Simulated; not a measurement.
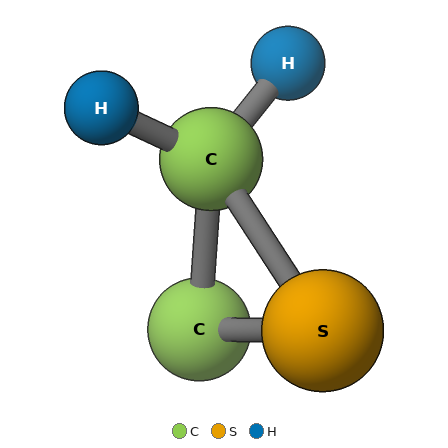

The computed structure is the end point of a PBE-D4/def2-SVP optimisation. No frequency run is at hand to confirm it as a minimum. Level of theory: RKS PBE-D4/def2-SVP.

What does the calculation give?

The species is C₂H₂S.
- dipole moment: 2.36 D

Time and hardware: the run behind this (5 atoms in its input) took 4.3 s of wall time on 2 threads of Arm Neoverse V2. The host was shared, and the program was a development build.
